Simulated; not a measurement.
**64-atom supercell of rocksalt LiCl**

What do PBEsol, HSE06 and r²SCAN give for the perfect crystal in this cell, and at what cost?

All numbers are computed with an electronic-structure code (PAW, plane waves).

## (1) The system as built

64 atoms (32 Cl, 32 Li); a = 10.133 Å, b = 10.133 Å, c = 10.133 Å, α = 90.00°, β = 90.00°, γ = 90.00°.

Steps to follow: (2) PBEsol cell relaxation at the single k point (¼, ¼, ¼), on 1 × NVIDIA H100 80GB HBM3 with 2 threads of AMD EPYC 7R13; (3) HSE06 single point at the Γ point alone, on 1 × NVIDIA H100 80GB HBM3 with 2 threads of AMD EPYC 7R13; (4) r²SCAN single point at the Γ point alone, on 1 × NVIDIA H100 80GB HBM3 with 2 threads of AMD EPYC 7R13.

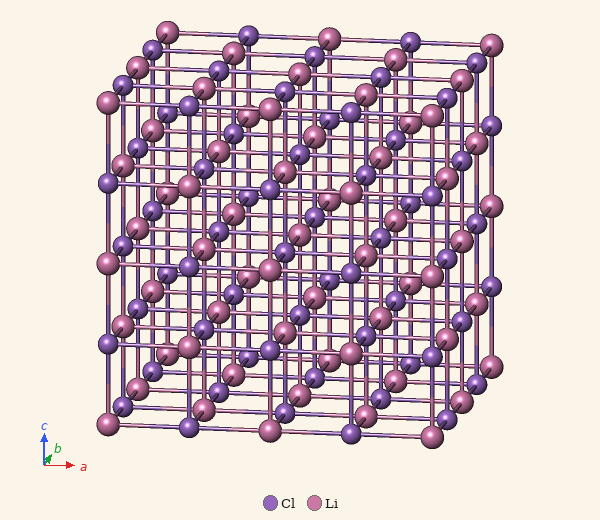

The starting cell, seen slightly off an axis (chlorine purple, lithium pink). Atoms on faces are repeated.

## (2) Relaxing cell and atoms with PBEsol

The input, in.yaml:

```yaml
crystal:
  lattice:
    - [10.132709, 0.000000, 0.000000]
    - [0.000000, 10.132709, 0.000000]
    - [0.000000, 0.000000, 10.132709]
  atoms:
    - { symbol: Cl, position: [0.250000, 0.000000, 0.000000] }
    - { symbol: Cl, position: [0.250000, 0.000000, 0.500000] }
    - { symbol: Cl, position: [0.250000, 0.500000, 0.000000] }
    - { symbol: Cl, position: [0.250000, 0.500000, 0.500000] }
    - { symbol: Cl, position: [0.750000, 0.000000, 0.000000] }
    - { symbol: Cl, position: [0.750000, 0.000000, 0.500000] }
    - { symbol: Cl, position: [0.750000, 0.500000, 0.000000] }
    - { symbol: Cl, position: [0.750000, 0.500000, 0.500000] }
    - { symbol: Cl, position: [0.000000, 0.250000, 0.000000] }
    - { symbol: Cl, position: [0.000000, 0.250000, 0.500000] }
    - { symbol: Cl, position: [0.000000, 0.750000, 0.000000] }
    - { symbol: Cl, position: [0.000000, 0.750000, 0.500000] }
    - { symbol: Cl, position: [0.500000, 0.250000, 0.000000] }
    - { symbol: Cl, position: [0.500000, 0.250000, 0.500000] }
    - { symbol: Cl, position: [0.500000, 0.750000, 0.000000] }
    - { symbol: Cl, position: [0.500000, 0.750000, 0.500000] }
    - { symbol: Cl, position: [0.000000, 0.000000, 0.250000] }
    - { symbol: Cl, position: [0.000000, 0.000000, 0.750000] }
    - { symbol: Cl, position: [0.000000, 0.500000, 0.250000] }
    - { symbol: Cl, position: [0.000000, 0.500000, 0.750000] }
    - { symbol: Cl, position: [0.500000, 0.000000, 0.250000] }
    - { symbol: Cl, position: [0.500000, 0.000000, 0.750000] }
    - { symbol: Cl, position: [0.500000, 0.500000, 0.250000] }
    - { symbol: Cl, position: [0.500000, 0.500000, 0.750000] }
    - { symbol: Cl, position: [0.250000, 0.250000, 0.250000] }
    - { symbol: Cl, position: [0.250000, 0.250000, 0.750000] }
    - { symbol: Cl, position: [0.250000, 0.750000, 0.250000] }
    - { symbol: Cl, position: [0.250000, 0.750000, 0.750000] }
    - { symbol: Cl, position: [0.750000, 0.250000, 0.250000] }
    - { symbol: Cl, position: [0.750000, 0.250000, 0.750000] }
    - { symbol: Cl, position: [0.750000, 0.750000, 0.250000] }
    - { symbol: Cl, position: [0.750000, 0.750000, 0.750000] }
    - { symbol: Li, position: [0.000000, 0.000000, 0.000000] }
    - { symbol: Li, position: [0.000000, 0.000000, 0.500000] }
    - { symbol: Li, position: [0.000000, 0.500000, 0.000000] }
    - { symbol: Li, position: [0.000000, 0.500000, 0.500000] }
    - { symbol: Li, position: [0.500000, 0.000000, 0.000000] }
    - { symbol: Li, position: [0.500000, 0.000000, 0.500000] }
    - { symbol: Li, position: [0.500000, 0.500000, 0.000000] }
    - { symbol: Li, position: [0.500000, 0.500000, 0.500000] }
    - { symbol: Li, position: [0.250000, 0.250000, 0.000000] }
    - { symbol: Li, position: [0.250000, 0.250000, 0.500000] }
    - { symbol: Li, position: [0.250000, 0.750000, 0.000000] }
    - { symbol: Li, position: [0.250000, 0.750000, 0.500000] }
    - { symbol: Li, position: [0.750000, 0.250000, 0.000000] }
    - { symbol: Li, position: [0.750000, 0.250000, 0.500000] }
    - { symbol: Li, position: [0.750000, 0.750000, 0.000000] }
    - { symbol: Li, position: [0.750000, 0.750000, 0.500000] }
    - { symbol: Li, position: [0.250000, 0.000000, 0.250000] }
    - { symbol: Li, position: [0.250000, 0.000000, 0.750000] }
    - { symbol: Li, position: [0.250000, 0.500000, 0.250000] }
    - { symbol: Li, position: [0.250000, 0.500000, 0.750000] }
    - { symbol: Li, position: [0.750000, 0.000000, 0.250000] }
    - { symbol: Li, position: [0.750000, 0.000000, 0.750000] }
    - { symbol: Li, position: [0.750000, 0.500000, 0.250000] }
    - { symbol: Li, position: [0.750000, 0.500000, 0.750000] }
    - { symbol: Li, position: [0.000000, 0.250000, 0.250000] }
    - { symbol: Li, position: [0.000000, 0.250000, 0.750000] }
    - { symbol: Li, position: [0.000000, 0.750000, 0.250000] }
    - { symbol: Li, position: [0.000000, 0.750000, 0.750000] }
    - { symbol: Li, position: [0.500000, 0.250000, 0.250000] }
    - { symbol: Li, position: [0.500000, 0.250000, 0.750000] }
    - { symbol: Li, position: [0.500000, 0.750000, 0.250000] }
    - { symbol: Li, position: [0.500000, 0.750000, 0.750000] }
  symmetry: { detect: false }
kpoints:
  mp_grid: { grid: [1, 1, 1], shift: [0.25, 0.25, 0.25] }
hamiltonian:
  xc: pbesol
scf:
  occupations: { method: fermi_dirac, width: 0.01 }
relax:
  f_tol: 0.03
  max_steps: 80
  escape_saddle: false
  adjacent_minimum: "off"
  cell: { fix: [shape] }
output:
  forces: true
  eigenvalues: true
  populations: true
```

The run is started by

```bash
$ dft run in.yaml --threads 2 --pin off --max-ram 30400MiB --runs-dir r --events-out ev --progress --plain --backend cuda --devices 0, --max-vram 18GiB
```

What it wrote:

```text
Pseudopotentials: kind: paw
Functional definition: PBEsol
  exchange = pbesol_x
  correlation = pbesol_c
Crystal: 64 atoms, lattice volume = 1040.343 Å³
Basis set: ecut = 420 eV, 20341 PW (Γ), exchange–correlation on 144×144×144 points (8 copies of the dense FFT grid, shifted against one another)
Bands: 224, of which v1, the nominal top of the filled ones, is band 160 counted from 1 (159 counted from 0)
Symmetry: 1 space group operations
k-points: 1
Non-local potential: Cl, projectors of the file, l = 0: 2, l = 1: 2, l = 2: 2
Non-local potential: Li, projectors of the file, l = 0: 3, l = 1: 2, l = 2: 1
PAW form: soft (Blöchl's): semilocal exchange-correlation on the pseudo side does not see the compensation charge
PAW frozen core: Cl, regenerated for the run's functional, and the local potential with it (the file was generated under x = pbe(κ = 0.804, μ = 0.2195149727645171), c = pbe(β = 0.06672455060314922))
PAW one-centre angular grid: Cl, 110 points (default); XC on 64 Gauss nodes
PAW one-centre angular grid: Li, 110 points (default); XC on 64 Gauss nodes
Initial density: superposition of atomic densities (neutral atoms: chi_scale 0, normalization atom), corrected by the library's trained network
Initial wavefunctions: pseudopotential atomic-orbital guess
Functional: x = pbesol(κ = 0.804, μ = 0.12345679012345678), c = pbesol(β = 0.046)
SCF iter   1: F=—  HF=-40559.500151 eV  |F-HF|=—  |Δ(HF+E_count)|=         —  Δρ=3.95e-3  dr2=2.16e-1  ethr=1.77e-3  ⟨swp⟩=7.0  Hψ=1025  notcnv=0  defer=14
preconditioner: auto → Resta (q_TF=auto, 2.242 Å⁻¹)  ε∞=3.0  [insulator: Δε(μ)=6.780 eV  Ē_g=12.966 eV  σ=0.010 eV  W_gap=1.00  n_scr=202 (ndim 8)  ℏωp=18.4 eV  f_vac=0.000  D(μ)=0.00/eV (n_scr^D=0)  ε∞_Penn≈3.0]
SCF iter   2: F=—  HF=-40559.411247 eV  |F-HF|=—  |Δ(HF+E_count)|=   8.89e-2  Δρ=1.69e-3  dr2=3.55e-2  ethr=6.74e-5  ⟨swp⟩=2.0  Hψ=355  notcnv=0  defer=59
SCF iter   3: F=—  HF=-40559.402232 eV  |F-HF|=—  |Δ(HF+E_count)|=   9.01e-3  Δρ=4.06e-4  dr2=1.03e-3  ethr=1.11e-5  ⟨swp⟩=2.0  Hψ=297  notcnv=0  defer=59
SCF iter   4: F=—  HF=-40559.402633 eV  |F-HF|=—  |Δ(HF+E_count)|=   4.02e-4  Δρ=6.20e-5  dr2=5.67e-5  ethr=3.21e-7  ⟨swp⟩=2.0  Hψ=214  notcnv=0  defer=59
SCF iter   5: F=—  HF=-40559.404315 eV  |F-HF|=—  |Δ(HF+E_count)|=   1.68e-3  Δρ=1.56e-5  dr2=2.10e-6  ethr=1.77e-8  ⟨swp⟩=2.0  Hψ=325  notcnv=0  defer=59
SCF iter   6: F=—  HF=-40559.404316 eV  |F-HF|=—  |Δ(HF+E_count)|=   1.33e-6  Δρ=5.38e-6  dr2=2.51e-7  ethr=6.56e-10  ⟨swp⟩=2.0  Hψ=293  notcnv=0  defer=59
SCF iter   7: F=-40559.404316 eV  HF=-40559.404316 eV  |F-HF|=5.82e-10  |Δ(HF+E_count)|=   1.33e-8  Δρ=8.29e-7  dr2=7.60e-9  ethr=3.13e-11  ⟨swp⟩=30.0  Hψ=1681  notcnv=0
SCF 1 converged in 7 iterations: F = -40559.404316 eV  dr2 = 7.60e-9
relax step   1: F+E_penalty+E_count = -40559.40431624 eV  Δ(F+E_penalty+E_count) = +0.000e0 eV  max|allowed force component| = 9.609e-7 eV/Å  Δτ_max = 0.0000 Å  P = -0.043 GPa  Ω = 1040.343 Å³  fix = [alpha, beta, gamma, b/a, c/a]  reactions: b/a -0.000, c/a -0.000 GPa; alpha +0.099, beta +0.099, gamma +0.099 GPa/rad  (7 SCF iters, dr2 threshold 1.00e-7 eV, accepted)
Initial density: handed on by an earlier stage of this run
Initial wavefunctions: pseudopotential atomic-orbital guess (no wavefunctions were taken with the density)
iter 1 solved again at ethr=8.02e-8 eV; its pass at ethr=3.10e-3 eV (dr2=2.57e-4 eV) is discarded
SCF iter   1: F=—  HF=-40559.403778 eV  |F-HF|=—  |Δ(HF+E_count)|=         —  Δρ=9.57e-6  dr2=7.96e-7  ethr=8.02e-8  ⟨swp⟩=22.0  Hψ=3585  notcnv=0  defer=5
preconditioner: auto → Resta (q_TF=auto, 2.242 Å⁻¹)  ε∞=3.0  [insulator: Δε(μ)=6.833 eV  Ē_g=12.987 eV  σ=0.010 eV  W_gap=1.00  n_scr=202 (ndim 8)  ℏωp=18.4 eV  f_vac=0.000  D(μ)=0.00/eV (n_scr^D=0)  ε∞_Penn≈3.0]
SCF iter   2: F=—  HF=-40559.404316 eV  |F-HF|=—  |Δ(HF+E_count)|=   5.38e-4  Δρ=6.29e-6  dr2=4.02e-7  ethr=2.49e-10  ⟨swp⟩=6.0  Hψ=626  notcnv=0  defer=4
SCF iter   3: F=—  HF=-40559.404316 eV  |F-HF|=—  |Δ(HF+E_count)|=   3.61e-8  Δρ=3.94e-6  dr2=1.52e-7  ethr=1.26e-10  ⟨swp⟩=1.0  Hψ=258  notcnv=0  defer=4
SCF iter   4: F=—  HF=-40559.404316 eV  |F-HF|=—  |Δ(HF+E_count)|=  7.28e-11  Δρ=1.99e-6  dr2=3.61e-8  ethr=4.75e-11  ⟨swp⟩=2.0  Hψ=324  notcnv=0  defer=4
SCF iter   5: F=—  HF=-40559.404316 eV  |F-HF|=—  |Δ(HF+E_count)|=   7.95e-9  Δρ=1.25e-6  dr2=1.46e-8  ethr=1.13e-11  ⟨swp⟩=1.0  Hψ=165  notcnv=0  defer=4
SCF iter   6: F=—  HF=-40559.404316 eV  |F-HF|=—  |Δ(HF+E_count)|=   2.92e-9  Δρ=7.56e-7  dr2=5.42e-9  ethr=4.56e-12  ⟨swp⟩=1.0  Hψ=165  notcnv=0  defer=4
SCF iter   7: F=—  HF=-40559.404316 eV  |F-HF|=—  |Δ(HF+E_count)|=  7.28e-11  Δρ=4.82e-7  dr2=2.14e-9  ethr=1.69e-12  ⟨swp⟩=1.0  Hψ=165  notcnv=0  defer=4
SCF iter   8: F=-40559.404316 eV  HF=-40559.404316 eV  |F-HF|=9.46e-11  |Δ(HF+E_count)|=  6.55e-10  Δρ=2.15e-7  dr2=3.86e-10  ethr=1.00e-12  ⟨swp⟩=22.0  Hψ=1181  notcnv=0
SCF 2 converged in 8 iterations: F = -40559.404316 eV  dr2 = 3.86e-10
relax step   2: F+E_penalty+E_count = -40559.40431623 eV  Δ(F+E_penalty+E_count) = +7.676e-9 eV  max|allowed force component| = 3.703e-8 eV/Å  Δτ_max = 0.0000 Å  P = -0.043 GPa  Ω = 1040.343 Å³  fix = [alpha, beta, gamma, b/a, c/a]  reactions: b/a +0.000, c/a +0.000 GPa; alpha +0.099, beta +0.099, gamma +0.099 GPa/rad  stress off target by 4.25e-2 GPa on what of the cell is left free  SCF on the b [...]
SCF converged after 8 iterations
Free energy (F): -40559.404316 eV
Harris-Foulkes:  -40559.404316 eV  (|F-HF|=9.46e-11)
Internal energy: -40559.404316 eV  (E = F + TS)
E sigma→0 (E₀):  -40559.404316 eV
Fermi energy:    5.356806 eV
--- Per-component energies (eV) ---
  E_band       = -3193.173653
  E_kinetic    = 5872.670657
  E_local      = -10125.853228  (includes V_loc(G=0)·N_el)
  E_nonlocal   = -133.672413
  E_hartree    = 2920.451054
  E_xc         = -3752.506140
  E_vxc        = -4354.058024  (∫ρ·V_xc dr)
  E_paw        = -21168.754826  (= ΣΔE_a)
  E_vpaw       = -293.166948  (= ΣTr[D̂ρ^β])
  E_aug_tail   = 0.003270  (compensation charges beyond the density's cutoff)
  E_ewald      = -14174.252519
  E_core_change = 2.509827  (= ΣΔE_core)
  E_smearing   = -0.000000  (= −TS)
  E_closure    = -0.000000  (closes the sum)
  Σ components = -40559.404316   (vs F -40559.404316, Δ=0.00e0)
--- Forces (eV/Å), atoms counted from 1 ---
  atom   1  Cl     0.00000001     0.00000001     0.00000002
  atom   2  Cl     0.00000002     0.00000000    -0.00000001
  atom   3  Cl     0.00000003     0.00000001     0.00000002
  atom   4  Cl     0.00000002     0.00000002    -0.00000000
  atom   5  Cl     0.00000001     0.00000001     0.00000001
  atom   6  Cl     0.00000001     0.00000000    -0.00000000
  atom   7  Cl     0.00000000     0.00000000     0.00000002
  atom   8  Cl     0.00000000     0.00000002    -0.00000000
  atom   9  Cl     0.00000001     0.00000001     0.00000002
  atom  10  Cl    -0.00000001     0.00000002     0.00000001
  atom  11  Cl     0.00000001     0.00000000     0.00000002
  atom  12  Cl    -0.00000001     0.00000001    -0.00000000
  atom  13  Cl     0.00000001     0.00000003     0.00000002
  atom  14  Cl     0.00000003     0.00000003    -0.00000000
  atom  15  Cl     0.00000000    -0.00000000     0.00000002
  atom  16  Cl     0.00000003    -0.00000001     0.00000000
  atom  17  Cl     0.00000001     0.00000001     0.00000000
  atom  18  Cl    -0.00000000     0.00000000     0.00000004
  atom  19  Cl     0.00000000     0.00000002    -0.00000000
  atom  20  Cl     0.00000001     0.00000002     0.00000003
  atom  21  Cl     0.00000002     0.00000001    -0.00000001
  atom  22  Cl     0.00000003     0.00000000     0.00000005
  atom  23  Cl     0.00000001     0.00000002    -0.00000001
  atom  24  Cl     0.00000001     0.00000001     0.00000004
  atom  25  Cl     0.00000003     0.00000001    -0.00000002
  atom  26  Cl     0.00000002     0.00000004     0.00000004
  atom  27  Cl     0.00000002    -0.00000000    -0.00000001
  atom  28  Cl     0.00000001    -0.00000000     0.00000005
  atom  29  Cl     0.00000000     0.00000001     0.00000001
  atom  30  Cl     0.00000001     0.00000003     0.00000004
  atom  31  Cl     0.00000001     0.00000001     0.00000000
  atom  32  Cl     0.00000001    -0.00000000     0.00000001
  atom  33  Li     0.00000000     0.00000000     0.00000002
  atom  34  Li     0.00000001     0.00000001     0.00000002
  atom  35  Li     0.00000001     0.00000001     0.00000002
  atom  36  Li     0.00000001     0.00000001     0.00000001
  atom  37  Li     0.00000000     0.00000000     0.00000001
  atom  38  Li     0.00000000     0.00000000     0.00000003
  atom  39  Li     0.00000001     0.00000002     0.00000001
  atom  40  Li     0.00000000     0.00000001     0.00000000
  atom  41  Li    -0.00000000     0.00000001     0.00000001
  atom  42  Li    -0.00000000     0.00000000     0.00000000
  atom  43  Li     0.00000001     0.00000001     0.00000002
  atom  44  Li     0.00000001     0.00000001     0.00000002
  atom  45  Li     0.00000001     0.00000000     0.00000002
  atom  46  Li     0.00000000     0.00000000     0.00000002
  atom  47  Li    -0.00000000     0.00000000     0.00000000
  atom  48  Li    -0.00000000     0.00000000     0.00000000
  atom  49  Li     0.00000001    -0.00000001     0.00000000
  atom  50  Li     0.00000001     0.00000001    -0.00000000
  atom  51  Li    -0.00000001    -0.00000000     0.00000000
  atom  52  Li     0.00000001     0.00000001    -0.00000000
  atom  53  Li     0.00000001     0.00000000    -0.00000001
  atom  54  Li     0.00000000     0.00000001    -0.00000000
  atom  55  Li     0.00000000     0.00000001    -0.00000000
  atom  56  Li     0.00000001     0.00000001    -0.00000000
  atom  57  Li     0.00000002     0.00000001     0.00000000
  atom  58  Li     0.00000001     0.00000001     0.00000001
  atom  59  Li     0.00000001     0.00000000     0.00000001
  atom  60  Li     0.00000000     0.00000001     0.00000000
  atom  61  Li     0.00000001     0.00000002     0.00000001
  atom  62  Li     0.00000001    -0.00000001     0.00000000
  atom  63  Li     0.00000001     0.00000002     0.00000001
  atom  64  Li     0.00000000     0.00000000     0.00000001
  max |Σ_I F_I| component: 6.32e-7 eV/Å
--- Stress (GPa, compression-positive) ---
       -0.042536      -0.098975      -0.098975
       -0.098975      -0.042536      -0.098975
       -0.098975      -0.098975      -0.042536
  P = ⅓ Tr σ = -0.0425 GPa (-0.425 kbar)
--- Band table (eV) ---
  k-point 0: bands = [... 148 lower levels ..., "1.6077", "1.6077", "1.6773", "1.6773", "1.6773", "1.7410", "1.7410", "1.8656", "1.8656", "1.8656", "1.9373", "1.9373", "8.7701", "8.7956", "9.2156", "9.2156", "9.2156", "9.5832", "9.5832", "9.5832", "9.7307", "9.7307", "9.7307", "9.9052", ... 52 higher levels ...]
--- Relaxed structure (1 steps of the walk, 1 accepted, 1 SCFs on fresh bases) ---
  F+E_penalty+E_count = -40559.40431623 eV   max|allowed force component| = 3.703e-8 eV/Å   (the final SCF, on the basis selected at the relaxed cell)
  cell:  # Å, volume = 1040.3434 Å³
    - [10.132709, 0.0, 0.0]
    - [0.0, 10.132709, 0.0]
    - [0.0, 0.0, 10.132709]
  atoms:
    - { symbol: Cl, position: [0.25, 0.0, 0.0] }
    - { symbol: Cl, position: [0.25, 0.0, 0.5] }
[... 62 atoms left out; the next input holds them all, rounded ...]
--- Löwdin populations: 64 sites ---
  site symbol       q [e]
     0     Cl      7.6088
     1     Cl      7.6088
     2     Cl      7.6088
     3     Cl      7.6088
     4     Cl      7.6088
     5     Cl      7.6088
     6     Cl      7.6088
     7     Cl      7.6088
     8     Cl      7.6088
     9     Cl      7.6088
    10     Cl      7.6088
    11     Cl      7.6088
    12     Cl      7.6088
    13     Cl      7.6088
    14     Cl      7.6088
    15     Cl      7.6088
    16     Cl      7.6088
    17     Cl      7.6088
    18     Cl      7.6088
    19     Cl      7.6088
    20     Cl      7.6088
    21     Cl      7.6088
    22     Cl      7.6088
    23     Cl      7.6088
    24     Cl      7.6088
    25     Cl      7.6088
    26     Cl      7.6088
    27     Cl      7.6088
    28     Cl      7.6088
    29     Cl      7.6088
    30     Cl      7.6088
    31     Cl      7.6088
    32     Li      2.3247
    33     Li      2.3247
    34     Li      2.3247
    35     Li      2.3247
    36     Li      2.3247
    37     Li      2.3247
    38     Li      2.3247
    39     Li      2.3247
    40     Li      2.3247
    41     Li      2.3247
    42     Li      2.3247
    43     Li      2.3247
    44     Li      2.3247
    45     Li      2.3247
    46     Li      2.3247
    47     Li      2.3247
    48     Li      2.3247
    49     Li      2.3247
    50     Li      2.3247
    51     Li      2.3247
    52     Li      2.3247
    53     Li      2.3247
    54     Li      2.3247
    55     Li      2.3247
    56     Li      2.3247
    57     Li      2.3247
    58     Li      2.3247
    59     Li      2.3247
    60     Li      2.3247
    61     Li      2.3247
    62     Li      2.3247
    63     Li      2.3247
  spilling = 0.006657 (of n_electrons = 320.000000)
```

Run time: 17 s. Hardware: 1 × NVIDIA H100 80GB HBM3 with 2 threads of AMD EPYC 7R13, shared host; peak host memory 1.1 GiB.

Recorded steps of the relaxation (solves on a freshly chosen basis count as rows, and their energies jump a little):

```
accepted step  energy change (eV)  largest force component (eV/Å)  SCF cycles  pressure (GPa)
            1               0.000                           0.000           7           -0.04
            2               0.000                           0.000           8           -0.04
```

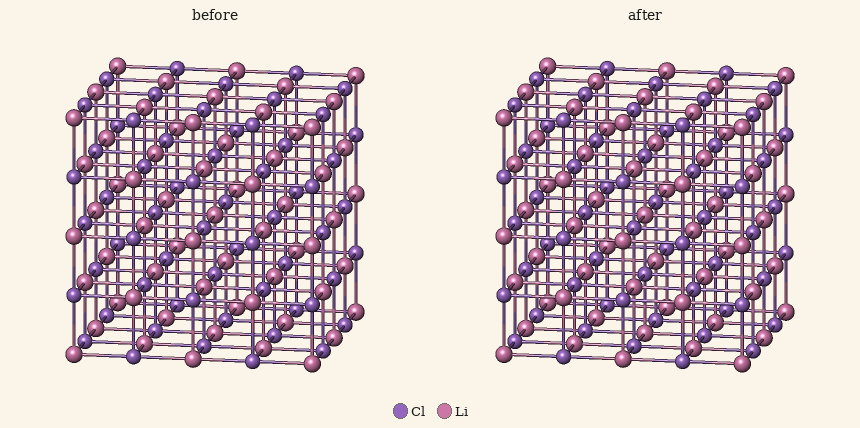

Before and after, at one scale.

|  | before | after | change |
| --- | --- | --- | --- |
| a (Å) | 10.133 | 10.133 | +0.00 % |
| b (Å) | 10.133 | 10.133 | +0.00 % |
| c (Å) | 10.133 | 10.133 | +0.00 % |
| volume (Å³/atom) | 16.255 | 16.255 | +0.00 % |

Bond lengths by pair after relaxation (within a distance cut, which drops stretched bonds):

| pair | count | mean (Å) | spread (Å) | least | most |
| --- | --- | --- | --- | --- | --- |
| Cl–Li | 192 | 2.533 | 0.000 | 2.533 | 2.533 |

At the single k point (¼, ¼, ¼) the filled levels end at 1.937 eV and the empty ones begin at 8.770 eV, a spacing of 6.83 eV.

(Part 1 of 3 ends here.)
